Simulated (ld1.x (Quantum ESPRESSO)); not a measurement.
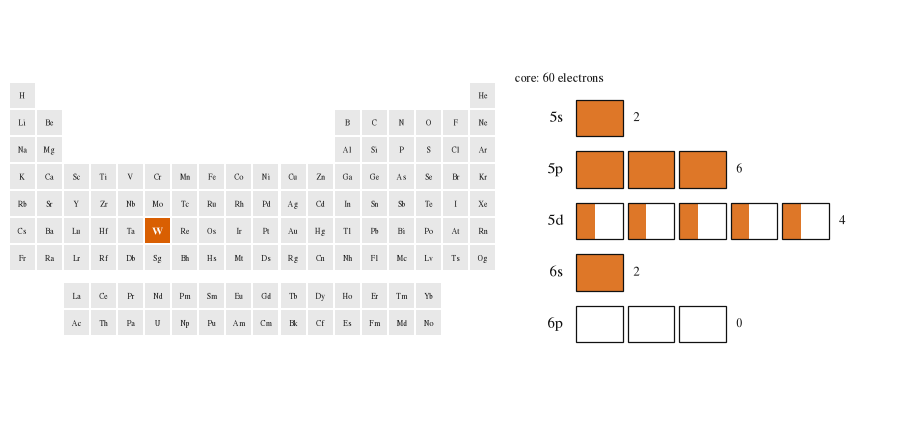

Fig. 1: Left, the place of tungsten in the periodic table; right, the valence shells of the reference configuration: a box for each of the 2l + 1 orbitals, shaded by the share of the shell that is filled, with the electron count at the right.

W: pseudopotential generation (part 1 of 2)

Tungsten (W, Z = 74), core [Kr] 4d10 4f14, reference valence 5s2 5p6 5d4 6s2 6p0, valence charge 14. Computed at this level: ultrasoft potential, LDA (PZ), scalar-relativistic, made with ld1.x (Quantum ESPRESSO) 7.5.

The input:
```
 &input
   title='W', zed=74., rel=1, dft='PZ', iswitch=3,
   config='[Xe] 4f14 5d4 6s2 6p0',
   nld=3, rlderiv=3.10, eminld=-8.0, emaxld=5.0, deld=0.04
 /
 &inputp
   pseudotype=3, tm=.true., lloc=-1, rcloc=2.35,
   nlcc=.true., rcore=1.45,
   file_pseudopw='W.UPF', file_wfcaegen='ae.wfc', file_wfcncgen='nc.wfc', file_beta='beta', file_chi='chi', file_wfcusgen='us.wfc'
 /
6
5S  1  0   2.00   0.00  1.65  1.95  0.0
6S  2  0   2.00   0.00  1.65  1.95  0.0
5P  2  1   6.00   0.00  1.65  2.00  0.0
6P  3  1   0.00   0.00  1.65  2.00  0.0
5D  3  2   4.00   0.00  2.20  2.85  0.0
5D  3  2   0.00   0.45  2.20  2.85  0.0
 &test
   configts(1)='5s2 5p6 5d4 6s2 6p0'
 /
```

Input of the test run:
```
 &input
   title='W', zed=74., rel=1, dft='PZ', iswitch=2,
   config='[Xe] 4f14 5d4 6s2 6p0'
 /
 &test
   file_pseudo='W.UPF', nconf=10,
   configts(1)='5s2 5p6 5d4 6s2 6p0',
   configts(2)='5s2 5p6 5d4 6s1 6p0',
   configts(3)='5s2 5p6 5d4 6s0 6p0',
   configts(4)='5s2 5p6 5d3 6s0 6p0',
   configts(5)='5s2 5p6 5d3 6s2 6p0',
   configts(6)='5s2 5p6 5d2 6s0 6p0',
   configts(7)='5s2 5p6 5d3 6s2 6p1',
   configts(8)='5s2 5p5 5d4 6s2 6p0',
   configts(9)='5s2 5p6 5d4 6s2 6p0', lsdts(9)=1,
   configts(10)='5s2 5p6 5d4 6s1 6p0', lsdts(10)=1
 /
```

Hardware: 1 CPU thread, shared host.

Launched with:
```bash
ld1.x < W.in > W.out
```

The program's output:
```
     Program LD1 v.7.5
     --------------------------- All-electron run ----------------------------

     W
     scalar relativistic calculation

     atomic number is 74.00
     dft =PZ   lsd =0 sic =0 latt =0  beta=0.20 tr2=1.0E-14
     Exchange-correlation= PZ
                           (   1   1   0   0   0   0   0)
     mesh =1273 r(mesh) =  99.08072 a.u. xmin = -7.00 dx = 0.01250
     1 Ry =  13.60569312 eV, c = 137.03599908

     n l     nl                  e(Ry)          e(Ha)          e(eV)
     1 0     1S 1( 2.00)     -5103.7257     -2551.8628    -69439.7251
     2 0     2S 1( 2.00)      -880.9797      -440.4898    -11986.3390
     2 1     2P 1( 6.00)      -770.7248      -385.3624    -10486.2445
     3 0     3S 1( 2.00)      -202.8587      -101.4293     -2760.0326
     3 1     3P 1( 6.00)      -170.2147       -85.1074     -2315.8893
     4 0     4S 1( 2.00)       -41.7996       -20.8998      -568.7123
     4 1     4P 1( 6.00)       -31.0875       -15.5438      -422.9670
     3 2     3D 1(10.00)      -132.6107       -66.3054     -1804.2608
     5 0     5S 1( 2.00)        -5.8281        -2.9140       -79.2949
     5 1     5P 1( 6.00)        -3.1886        -1.5943       -43.3826
     4 2     4D 1(10.00)       -17.5117        -8.7559      -238.2588
     4 3     4F 1(14.00)        -2.4596        -1.2298       -33.4646
     5 2     5D 1( 4.00)        -0.3441        -0.1720        -4.6814
     6 0     6S 1( 2.00)        -0.4345        -0.2172        -5.9110
     6 1     6P 1( 0.00)        -0.1079        -0.0539        -1.4678

     final scf error:  1.3E-15 reached in  31 iterations

     Etot =  -32266.202044 Ry,  -16133.101022 Ha, -439004.043261 eV

     Ekin =   35550.640204 Ry,   17775.320102 Ha,  483691.100938 eV
     Encl =  -79802.021003 Ry,  -39901.010501 Ha,-1085761.808360 eV
     Eh   =   12611.753273 Ry,    6305.876636 Ha,  171591.644772 eV
     Exc  =    -626.574518 Ry,    -313.287259 Ha,   -8524.980612 eV

     normalization and overlap integrals

     s(1S/1S) =  1.000000  <r> =   0.0184  <r2> =    0.0005  r(max) =   0.0115
     s(2S/2S) =  1.000000  <r> =   0.0776  <r2> =    0.0071  r(max) =   0.0661
     s(2P/2P) =  1.000000  <r> =   0.0695  <r2> =    0.0059  r(max) =   0.0541
     s(3S/3S) =  1.000000  <r> =   0.2012  <r2> =    0.0463  r(max) =   0.1865
     s(3P/3P) =  1.000000  <r> =   0.2014  <r2> =    0.0470  r(max) =   0.1842
     s(4S/4S) =  1.000000  <r> =   0.4498  <r2> =    0.2284  r(max) =   0.4204
     s(4P/4P) =  1.000000  <r> =   0.4783  <r2> =    0.2603  r(max) =   0.4419
     s(3D/3D) =  1.000000  <r> =   0.1824  <r2> =    0.0390  r(max) =   0.1490
     s(5S/5S) =  1.000000  <r> =   1.0662  <r2> =    1.2782  r(max) =   0.9593
     s(5P/5P) =  1.000000  <r> =   1.2492  <r2> =    1.7720  r(max) =   1.0870
     s(4D/4D) =  1.000000  <r> =   0.5116  <r2> =    0.3034  r(max) =   0.4531
     s(4F/4F) =  1.000000  <r> =   0.6077  <r2> =    0.4644  r(max) =   0.4257
     s(5D/5D) =  1.000000  <r> =   2.0698  <r2> =    5.2487  r(max) =   1.5045
     s(6S/6S) =  1.000000  <r> =   3.1576  <r2> =   11.3874  r(max) =   2.6404
     s(6P/6P) =  1.000000  <r> =   4.7079  <r2> =   25.9458  r(max) =   3.7469

     ------------------------ End of All-electron run ------------------------

     --------------------- Generating US pseudopotential ---------------------

      Generating local potential from pseudized AE potential:
      Matching radius rcloc =   2.3500

      Local pseudo, rcloc= 2.330 Estimated cut-off energy=     4.59 Ry

      Computing core charge for nlcc:

       r > 1.47 : true rho core
       r < 1.47 : rho core = a sin(br)/r    a=   1.71  b=   1.86

      Integrated core pseudo-charge :   1.69

      Wfc   5S  rcut= 1.642  Using Troullier-Martins method
      Wfc-us  5S rcutus= 1.956  Estimated cut-off energy=    14.96 Ry

      Wfc   6S  rcut= 1.642  Using Troullier-Martins method
      Wfc-us  6S rcutus= 1.956  Estimated cut-off energy=    30.47 Ry

      Wfc   5P  rcut= 1.642  Using Troullier-Martins method
      Wfc-us  5P rcutus= 2.006  Estimated cut-off energy=    21.34 Ry

      Wfc   6P  rcut= 1.642  Using Troullier-Martins method
      Wfc-us  6P rcutus= 2.006  Estimated cut-off energy=    39.51 Ry

      Wfc   5D  rcut= 2.217  Using Troullier-Martins method
      Wfc-us  5D rcutus= 2.846  Estimated cut-off energy=    14.48 Ry

      Wfc   5D  rcut= 2.217  Using Troullier-Martins method
      Wfc-us  5D rcutus= 2.846  Estimated cut-off energy=    24.87 Ry

     ------------------- End of pseudopotential generation -------------------

     --------------------------- All-electron run ----------------------------

     W
     scalar relativistic calculation

     atomic number is 74.00
     dft =PZ   lsd =0 sic =0 latt =0  beta=0.20 tr2=1.0E-14
     Exchange-correlation= PZ
                           (   1   1   0   0   0   0   0)
     mesh =1273 r(mesh) =  99.08072 a.u. xmin = -7.00 dx = 0.01250
     1 Ry =  13.60569312 eV, c = 137.03599908

     n l     nl                  e(Ry)          e(Ha)          e(eV)
     1 0     1S 1( 2.00)     -5103.7257     -2551.8628    -69439.7251
     2 0     2S 1( 2.00)      -880.9797      -440.4898    -11986.3390
     2 1     2P 1( 6.00)      -770.7248      -385.3624    -10486.2445
     3 0     3S 1( 2.00)      -202.8587      -101.4293     -2760.0326
     3 1     3P 1( 6.00)      -170.2147       -85.1074     -2315.8893
     4 0     4S 1( 2.00)       -41.7996       -20.8998      -568.7123
     4 1     4P 1( 6.00)       -31.0875       -15.5438      -422.9670
     3 2     3D 1(10.00)      -132.6107       -66.3054     -1804.2608
     5 0     5S 1( 2.00)        -5.8281        -2.9140       -79.2949
     5 1     5P 1( 6.00)        -3.1886        -1.5943       -43.3826
     4 2     4D 1(10.00)       -17.5117        -8.7559      -238.2588
     4 3     4F 1(14.00)        -2.4596        -1.2298       -33.4646
     5 2     5D 1( 4.00)        -0.3441        -0.1720        -4.6814
     6 0     6S 1( 2.00)        -0.4345        -0.2172        -5.9110
     6 1     6P 1( 0.00)        -0.1079        -0.0539        -1.4678

     final scf error:  1.3E-15 reached in  31 iterations

     Etot =  -32266.202044 Ry,  -16133.101022 Ha, -439004.043261 eV

     Ekin =   35550.640204 Ry,   17775.320102 Ha,  483691.100938 eV
     Encl =  -79802.021003 Ry,  -39901.010501 Ha,-1085761.808360 eV
     Eh   =   12611.753273 Ry,    6305.876636 Ha,  171591.644772 eV
     Exc  =    -626.574518 Ry,    -313.287259 Ha,   -8524.980612 eV

     normalization and overlap integrals

     s(1S/1S) =  1.000000  <r> =   0.0184  <r2> =    0.0005  r(max) =   0.0115
     s(2S/2S) =  1.000000  <r> =   0.0776  <r2> =    0.0071  r(max) =   0.0661
     s(2P/2P) =  1.000000  <r> =   0.0695  <r2> =    0.0059  r(max) =   0.0541
     s(3S/3S) =  1.000000  <r> =   0.2012  <r2> =    0.0463  r(max) =   0.1865
     s(3P/3P) =  1.000000  <r> =   0.2014  <r2> =    0.0470  r(max) =   0.1842
     s(4S/4S) =  1.000000  <r> =   0.4498  <r2> =    0.2284  r(max) =   0.4204
     s(4P/4P) =  1.000000  <r> =   0.4783  <r2> =    0.2603  r(max) =   0.4419
     s(3D/3D) =  1.000000  <r> =   0.1824  <r2> =    0.0390  r(max) =   0.1490
     s(5S/5S) =  1.000000  <r> =   1.0662  <r2> =    1.2782  r(max) =   0.9593
     s(5P/5P) =  1.000000  <r> =   1.2492  <r2> =    1.7720  r(max) =   1.0870
     s(4D/4D) =  1.000000  <r> =   0.5116  <r2> =    0.3034  r(max) =   0.4531
     s(4F/4F) =  1.000000  <r> =   0.6077  <r2> =    0.4644  r(max) =   0.4257
     s(5D/5D) =  1.000000  <r> =   2.0698  <r2> =    5.2487  r(max) =   1.5045
     s(6S/6S) =  1.000000  <r> =   3.1576  <r2> =   11.3874  r(max) =   2.6404
     s(6P/6P) =  1.000000  <r> =   4.7079  <r2> =   25.9458  r(max) =   3.7469

     ------------------------ End of All-electron run ------------------------

     Computing logarithmic derivative in   3.08701

       Warning: n=1, l=0 expected 0 nodes, found 1
       Setting wfc to zero for this iteration
       (This warning will only be printed once per wavefunction)

     Computing logarithmic derivative in   3.08701
     Computing the partial wave expansion
     R is outside the sphere for l=    0 j= 0.00
     R is outside the sphere for l=    0 j= 0.00
     R is outside the sphere for l=    1 j= 0.00
     R is outside the sphere for l=    1 j= 0.00
     R is outside the sphere for l=    2 j= 0.00
     R is outside the sphere for l=    2 j= 0.00

     ---------------------- Testing the pseudopotential ----------------------

     W
     scalar relativistic calculation

     atomic number is 74.00   valence charge is 14.00
     dft =PZ   lsd =0 sic =0 latt =0  beta=0.20 tr2=1.0E-14
     mesh =1273 r(mesh) =  99.08072 xmin = -7.00 dx = 0.01250

     n l     nl             e AE (Ry)        e PS (Ry)    De AE-PS (Ry)
     1 0     5S   1( 2.00)       -5.82807       -6.01661        0.18853  !
     2 1     5P   1( 6.00)       -3.18856       -3.36178        0.17322  !
     3 2     5D   1( 4.00)       -0.34408       -0.47873        0.13465  !
     2 0     6S   1( 2.00)       -0.43445       -0.33273       -0.10172  !
     3 1     6P   1( 0.00)       -0.10788       -0.11927        0.01139  !

     eps = 7.8E-15  iter = 14

     Etot =  -32266.202044 Ry,  -16133.101022 Ha, -439004.043261 eV
     Etotps =  -138.034465 Ry,     -69.017233 Ha,   -1878.054576 eV

     Ekin =      31.173594 Ry,      15.586797 Ha,     424.138349 eV
     Encl =    -246.825661 Ry,    -123.412830 Ha,   -3358.234198 eV
     Ehrt =     105.527729 Ry,      52.763864 Ha,    1435.777894 eV
     Ecxc =     -17.163501 Ry,      -8.581751 Ha,    -233.521333 eV
     (Ecc =      -1.322755 Ry,      -0.661377 Ha,     -17.996994 eV)
     Epseu=     -10.746625 Ry,      -5.373313 Ha,    -146.215288 eV

     ---------------------- End of pseudopotential test ----------------------
```

Output of the test run (extracts):
```
     ---------------------- Testing the pseudopotential ----------------------

     W
     scalar relativistic calculation

     atomic number is 74.00   valence charge is 14.00
     dft =PZ   lsd =0 sic =0 latt =0  beta=0.20 tr2=1.0E-14
     mesh =1273 r(mesh) =  99.08072 xmin = -7.00 dx = 0.01250

     n l     nl             e AE (Ry)        e PS (Ry)    De AE-PS (Ry)
     1 0     5S   1( 2.00)       -5.82807       -6.01661        0.18853  !
     2 1     5P   1( 6.00)       -3.18856       -3.36178        0.17322  !
     3 2     5D   1( 4.00)       -0.34408       -0.47873        0.13465  !
     2 0     6S   1( 2.00)       -0.43445       -0.33273       -0.10172  !
     3 1     6P   1( 0.00)       -0.10788       -0.11927        0.01139  !

     eps = 7.8E-15  iter = 14

     Etot =  -32266.202045 Ry,  -16133.101022 Ha, -439004.043264 eV
     Etotps =  -138.034465 Ry,     -69.017233 Ha,   -1878.054576 eV

     Ekin =      31.173594 Ry,      15.586797 Ha,     424.138349 eV
     Encl =    -246.825661 Ry,    -123.412830 Ha,   -3358.234198 eV
     Ehrt =     105.527729 Ry,      52.763864 Ha,    1435.777894 eV
     Ecxc =     -17.163501 Ry,      -8.581751 Ha,    -233.521333 eV
     (Ecc =      -1.322755 Ry,      -0.661377 Ha,     -17.996994 eV)
     Epseu=     -10.746625 Ry,      -5.373313 Ha,    -146.215288 eV

     ---------------------- End of pseudopotential test ----------------------

     ---------------------- Testing the pseudopotential ----------------------

     W
     scalar relativistic calculation

     atomic number is 74.00   valence charge is 14.00
     dft =PZ   lsd =0 sic =0 latt =0  beta=0.20 tr2=1.0E-14
     mesh =1273 r(mesh) =  99.08072 xmin = -7.00 dx = 0.01250

     n l     nl             e AE (Ry)        e PS (Ry)    De AE-PS (Ry)
     1 0     5S   1( 2.00)       -6.38446       -6.49683        0.11237  !
     2 1     5P   1( 6.00)       -3.74575       -3.84573        0.09998  !
     3 2     5D   1( 4.00)       -0.88178       -0.95743        0.07565  !
     2 0     6S   1( 1.00)       -0.91774       -0.74120       -0.17654  !
     3 1     6P   1( 0.00)       -0.51435       -0.47874       -0.03561  !

     eps = 3.6E-15  iter = 16

     Etot =  -32265.530750 Ry,  -16132.765375 Ha, -438994.909832 eV
     Etotps =  -137.500961 Ry,     -68.750481 Ha,   -1870.795883 eV
     dEtot_ae =       0.671295 Ry
     dEtot_ps =       0.533504 Ry,   Delta E=       0.137791 Ry

     Ekin =      30.947677 Ry,      15.473839 Ha,     421.064597 eV
     Encl =    -240.080666 Ry,    -120.040333 Ha,   -3266.463869 eV
     Ehrt =      99.042361 Ry,      49.521180 Ha,    1347.539968 eV
     Ecxc =     -16.847527 Ry,      -8.423764 Ha,    -229.222284 eV
     (Ecc =      -1.322755 Ry,      -0.661377 Ha,     -17.996994 eV)
     Epseu=     -10.562806 Ry,      -5.281403 Ha,    -143.714296 eV

     ---------------------- End of pseudopotential test ----------------------

     ---------------------- Testing the pseudopotential ----------------------

     W
     scalar relativistic calculation

     atomic number is 74.00   valence charge is 14.00
     dft =PZ   lsd =0 sic =0 latt =0  beta=0.20 tr2=1.0E-14
     mesh =1273 r(mesh) =  99.08072 xmin = -7.00 dx = 0.01250

     n l     nl             e AE (Ry)        e PS (Ry)    De AE-PS (Ry)
     1 0     5S   1( 2.00)       -7.01927       -7.03252        0.01324  !
     2 1     5P   1( 6.00)       -4.37943       -4.38640        0.00697  !
     3 2     5D   1( 4.00)       -1.48452       -1.48731        0.00279
     2 0     6S   1( 0.00)       -1.44383       -1.17070       -0.27314  !
     3 1     6P   1( 0.00)       -0.96813       -0.85961       -0.10851  !

     eps = 2.4E-15  iter = 14

     Etot =  -32264.352829 Ry,  -16132.176414 Ha, -438978.883401 eV
     Etotps =  -136.544401 Ry,     -68.272201 Ha,   -1857.781224 eV
     dEtot_ae =       1.849216 Ry
     dEtot_ps =       1.490064 Ry,   Delta E=       0.359152 Ry

     Ekin =      30.556088 Ry,      15.278044 Ha,     415.736760 eV
     Encl =    -232.545372 Ry,    -116.272686 Ha,   -3163.940972 eV
     Ehrt =      92.295760 Ry,      46.147880 Ha,    1255.747785 eV
     Ecxc =     -16.536025 Ry,      -8.268012 Ha,    -224.984081 eV
     (Ecc =      -1.322755 Ry,      -0.661377 Ha,     -17.996994 eV)
     Epseu=     -10.314852 Ry,      -5.157426 Ha,    -140.340716 eV

     ---------------------- End of pseudopotential test ----------------------

     ---------------------- Testing the pseudopotential ----------------------

     W
     scalar relativistic calculation

     atomic number is 74.00   valence charge is 14.00
     dft =PZ   lsd =0 sic =0 latt =0  beta=0.20 tr2=1.0E-14
     mesh =1273 r(mesh) =  99.08072 xmin = -7.00 dx = 0.01250

     n l     nl             e AE (Ry)        e PS (Ry)    De AE-PS (Ry)
     1 0     5S   1( 2.00)       -7.96008       -7.98015        0.02007  !
     2 1     5P   1( 6.00)       -5.30034       -5.31400        0.01367  !
     3 2     5D   1( 3.00)       -2.31051       -2.31755        0.00704  !
     2 0     6S   1( 0.00)       -2.10629       -1.74141       -0.36488  !
     3 1     6P   1( 0.00)       -1.53902       -1.37036       -0.16867  !

     eps = 9.0E-15  iter =  9

     Etot =  -32262.463559 Ry,  -16131.231779 Ha, -438953.178571 eV
     Etotps =  -134.649706 Ry,     -67.324853 Ha,   -1832.002584 eV
     dEtot_ae =       3.738486 Ry
     dEtot_ps =       3.384759 Ry,   Delta E=       0.353727 Ry

     Ekin =      30.282891 Ry,      15.141445 Ha,     412.019716 eV
     Encl =    -219.266611 Ry,    -109.633306 Ha,   -2983.274223 eV
     Ehrt =      81.692094 Ry,      40.846047 Ha,    1111.477561 eV
     Ecxc =     -15.681162 Ry,      -7.840581 Ha,    -213.353079 eV
     (Ecc =      -1.322755 Ry,      -0.661377 Ha,     -17.996994 eV)
     Epseu=     -11.676918 Ry,      -5.838459 Ha,    -158.872558 eV

     ---------------------- End of pseudopotential test ----------------------

     ---------------------- Testing the pseudopotential ----------------------

     W
     scalar relativistic calculation

     atomic number is 74.00   valence charge is 14.00
     dft =PZ   lsd =0 sic =0 latt =0  beta=0.20 tr2=1.0E-14
     mesh =1273 r(mesh) =  99.08072 xmin = -7.00 dx = 0.01250

     n l     nl             e AE (Ry)        e PS (Ry)    De AE-PS (Ry)
     1 0     5S   1( 2.00)       -6.58041       -6.81969        0.23928  !
     2 1     5P   1( 6.00)       -3.92859       -4.14711        0.21852  !
     3 2     5D   1( 3.00)       -1.01056       -1.17887        0.16831  !
     2 0     6S   1( 2.00)       -0.98434       -0.82249       -0.16185  !
     3 1     6P   1( 0.00)       -0.55555       -0.53868       -0.01687  !

     eps = 4.4E-15  iter = 18

     Etot =  -32265.536191 Ry,  -16132.768095 Ha, -438994.983860 eV
     Etotps =  -137.217151 Ry,     -68.608576 Ha,   -1866.934454 eV
     dEtot_ae =       0.665854 Ry
     dEtot_ps =       0.817314 Ry,   Delta E=      -0.151460 Ry

     Ekin =      31.235293 Ry,      15.617647 Ha,     424.977815 eV
     Encl =    -235.585868 Ry,    -117.792934 Ha,   -3205.309018 eV
     Ehrt =      95.576703 Ry,      47.788351 Ha,    1300.387290 eV
     Ecxc =     -16.414642 Ry,      -8.207321 Ha,    -223.332588 eV
     (Ecc =      -1.322755 Ry,      -0.661377 Ha,     -17.996994 eV)
     Epseu=     -12.028638 Ry,      -6.014319 Ha,    -163.657952 eV

     ---------------------- End of pseudopotential test ----------------------
```

(Continued in part 2.) Outcome of the run: generated; the Bessel test doesn't meet the 5s level; the pseudo-atom misses its reference levels by up to 2.57 eV (5s); ld1.x warns of wrong node counts.

Timing: the calculation behind this needed 2.8 s on one thread (processor not recorded).
